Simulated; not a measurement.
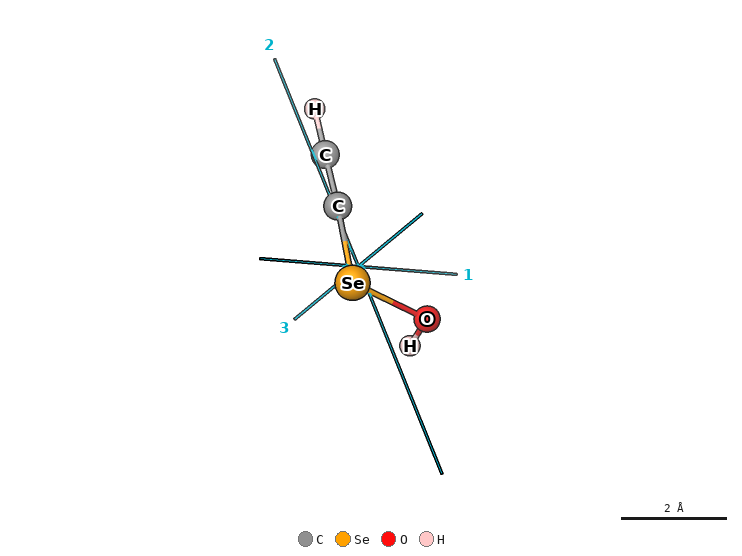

The three principal axes of inertia are drawn and numbered. Depth is shown by fading: the farther an atom, the more it takes the colour of the background. The computed structure is the end point of a PBE0-D4/def2-TZVP optimisation. No frequency run is at hand to confirm it as a minimum. Masses are those of the most abundant isotopes; constants are for the rigid equilibrium geometry.

**Which line is the a axis (least moment of inertia), which b and which c?**

a is line 2, b is line 1, c is line 3; the moments are 41.2, 149, 189 u Å².

**Classify the rotor and give the rotational constants (cm⁻¹).**

An asymmetric top (C1): A = 0.409, B = 0.113, C = 0.0894 cm⁻¹. Ray's parameter κ is −0.85, close to the prolate limit.

Cost: the PBE0-D4/def2-TZVP run behind this (6 atoms in its input) took 13 s on 2 threads of Intel Xeon 6975P-C. The host was shared, so the time is rough. The program was a development build.
